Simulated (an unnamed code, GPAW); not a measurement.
# Al2S2 under honeycomb GeS, AB in an electric field, part 3 of 3

Aim: the dipole that a field along the normal induces in Al2S2 under honeycomb GeS, AB.

GPAW 26.7.0 and the unnamed code; unnamed-code plane waves; layer without images along its normal, relaxation of atoms and in-plane cell, with D3(BJ) dispersion (the session's first sound run).

So far. Step 8 (Field on): The dipole is now 0.102 e Å, against 0.042 in the run without a field.

### Step 9. Field on (continued)

Level of this step: GPAW, PAW setups; slab in vacuum (GPAW).

The electrostatic potential energy of an electron (without an applied field's), less the Fermi level, planar mean oscillates, so the rows of the table below give means over windows of 2.5 Å about each position, cut where the curve ends. Its maxima inside the range that stand out by 2 % of the span (Å: eV): 1.8: 6.11, 8.6: -8.34, 10.4: 2.31, 12.1: -9.05, 14.3: 4.19, 16.5: -7.15. Its minima: 8.0: -15.5, 9.0: -9.93, 11.8: -10.4, 12.7: -16.6, 15.9: -16.1, 17.2: -15.6.

Table of electrostatic potential energy of an electron (without an applied field's), less the Fermi level, planar mean by z; means over each step:

```csv
z (Å),"electrostatic potential energy of an electron (without an applied field's), less the Fermi level, planar mean (eV)"
0.0,5.91
2.5,6.11
5.0,6.08
7.5,-3.41
10.0,-2.77
12.5,-8.38
15.0,-2.44
17.5,-6.35
20.0,3.29
22.5,3.39
25.0,3.49
```

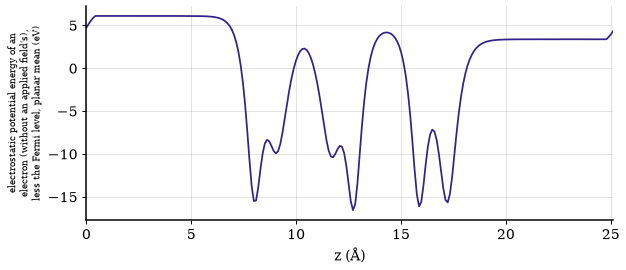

Electrostatic potential energy of an electron (without an applied field's), less the Fermi level, planar mean, plotted against z.

The dipole is now 0.162 e Å, against 0.042 in the run without a field.

### Step 10. In a field

Contents of run.py:

```python
import json
import numpy as np
from ase import Atoms
from gpaw import GPAW, PW
from gpaw.external import ConstantElectricField

slab = Atoms(
    ['S', 'Al', 'Al', 'S', 'S', 'Ge'],
    positions=[
        [-0.00000, 2.03304, 8.00000],
        [-0.00000, 0.00000, 9.08814],
        [-0.00000, 0.00000, 11.66569],
        [-0.00000, 2.03304, 12.75050],
        [-0.00000, 0.00000, 15.86377],
        [1.76066, 1.01652, 17.20658]],
    cell=[[3.52133, -0.0, 0.0], [-1.76066, 3.04956, -0.0], [0.0, -0.0, 25.2066]],
    pbc=[True, True, False])

slab.calc = GPAW(mode=PW(400), xc='PBE', kpts={'size': (9, 9, 1), 'gamma': True},
                 occupations={'name': 'fermi-dirac', 'width': 0.05}, nbands='200%',
                 convergence={'density': 1e-05}, maxiter=200,
                 poissonsolver={'dipolelayer': 'xy'},
                 external=ConstantElectricField(0.3, [0, 0, 1]),
                 symmetry={'tolerance': 1e-3}, txt='slab.txt')
result = {}
energy = slab.get_potential_energy()
fermi = slab.calc.get_fermi_level()
v = slab.calc.get_electrostatic_potential().mean((0, 1)) - fermi
n = slab.calc.get_pseudo_density().mean((0, 1))
L = slab.cell[2, 2]
z = np.arange(len(v)) * L / len(v)
low, high = slab.positions[:, 2].min(), slab.positions[:, 2].max()
below, above = np.interp([low - 5.8, high + 5.8], z, v)
slopes = [np.interp(x, z, np.gradient(v, z)) for x in (low - 5.8, high + 5.8)]
eps = np.array([[slab.calc.get_eigenvalues(k, s) for k in range(len(slab.calc.get_ibz_k_points()))]
                for s in range(slab.calc.get_number_of_spins())]) - fermi
top, bottom = eps[eps < 0].max(), eps[eps > 0].min()
dipole = slab.get_dipole_moment()[2]
print(f'energy {energy:.4f} eV, Fermi level {fermi:.4f} eV, dipole {dipole:.5f} e A')
print(f'potential 5.8 A off the faces, from the Fermi level: lower {below:.4f} eV, upper {above:.4f} eV')
print(f'slope of the potential there: lower {slopes[0]:.5f}, upper {slopes[1]:.5f} eV/A')
print(f'nearest levels on the mesh: {top:.4f} and {bottom:.4f} eV')
print('magnetic moment', round(slab.get_magnetic_moment(), 3))
result.update(energy=energy, fermi=fermi, dipole=dipole, below=below, above=above, slopes=slopes, edges=[top, bottom],
              z=z.tolist(), v=v.tolist(), n=n.tolist(), positions=slab.positions.tolist(),
              forces=slab.get_forces(apply_constraint=False).tolist(), moments=slab.get_magnetic_moments().tolist())
json.dump(result, open('result.json', 'w'))
```

On the command line:

```
> OMP_NUM_THREADS=1 OPENBLAS_NUM_THREADS=1 python run.py
```

What it wrote:

```text
energy -28.1408 eV, Fermi level -0.0501 eV, dipole 0.22147 e A
potential 5.8 A off the faces, from the Fermi level: lower 6.6090 eV, upper 2.8760 eV
slope of the potential there: lower -0.00018, upper 0.00003 eV/A
nearest levels on the mesh: -0.8744 and 0.8191 eV
magnetic moment 0.0
```

The dipole is now 0.221 e Å, against 0.042 in the run without a field.

### Step 11. The series

The members are put on one axis.

This step: induced dipole against applied field (GPAW 26.7.0).

Dipole along the normal against field:

```csv
field (V/Å),dipole along the normal (e·Å)
-0.200,-0.0789
-0.100,-0.0186
-0.050,0.0115
0.000,0.0423
0.050,0.0715
0.100,0.102
0.200,0.162
0.300,0.221
```

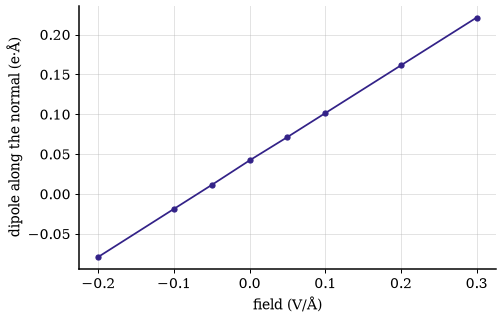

Dipole along the normal against field.

### Step 12. Outcome

```yaml
work_function_upper_and_lower_face_fermi_level_placed_in_the_gap_by_the_smearing: 4.419 and 5.118 eV
ionisation_energy_from_the_upper_face_highest_filled_level_on_the_mesh: 5.38 eV
electron_affinity_from_the_upper_face_lowest_empty_kohn_sham_level_on_the_mesh: 3.49 eV
dipole_along_the_normal: 0.0423 e Å
induced_dipole_per_field: 0.601 e Å per V/Å
out_of_plane_polarisability_per_area_alpha_eps_0_a: 10.1 Å
```

**Reading.** The field induces 0.601 e Å per V/Å, a polarisable thickness α/(ε0 A) of 10.1 Å beside 9.21 Å between the outermost nuclei. A perfect conductor would give the distance between its two image planes; a dielectric of thickness t gives t(1 - 1/ε). The two faces differ by 0.70 eV, the step that the slab's dipole makes (e p/(ε0 A) gives 0.71 eV), so the dipole layer is needed. The levels nearest the Fermi level on the mesh lie 1.89 eV apart, so the slab is gapped there: the smearing puts the Fermi level inside the gap, and from either face the ionisation energy is the work function plus 0.96 eV. Both are Kohn-Sham levels on the mesh, and semilocal gaps are too small, so the affinity tends to come out too large and the ionisation energy too small. The induced dipole is linear in the field over this range. The layers' spacing was relaxed with a D3(BJ) dispersion term, which the later single points do not need. The two layers were forced onto one 1×1 cell, so each is strained from its own lattice constant, in some pairs by much; the numbers describe this forced stack. The layer's cell and atoms come from the relaxation; spin-orbit coupling and temperature are left out.

[Logs are printed without paths, hosts, clocks, repeated set-up lines and the standing remarks that a program may print on its own settings, such as how far it seeks lower states.]

[Hosts, paths, dates, database ids (printed as entryN), source tags and the programs' standing remarks are cut or masked in the printed files.]
